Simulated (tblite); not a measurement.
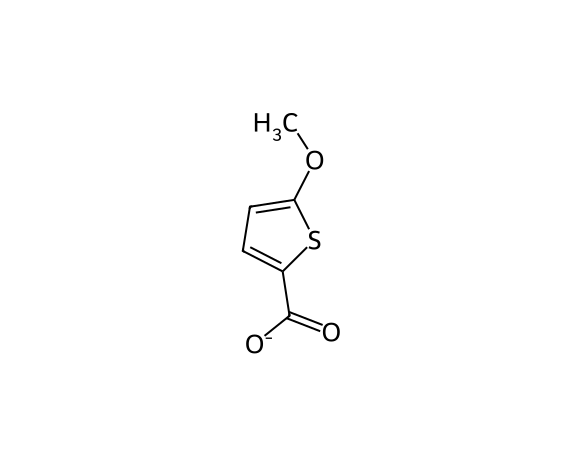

Source: calculation with tblite.

Skeletal drawing of a molecule. Charge −1, singlet.

Q: Give its SMILES.

A: COc1ccc(C(=O)[O-])s1

Q: What is the molecular formula?

A: C6H5O3S, charge -1.

Q: An optimisation with GFN2-xTB gave a structure of which point group?

A: Cs. Other conformers may differ.
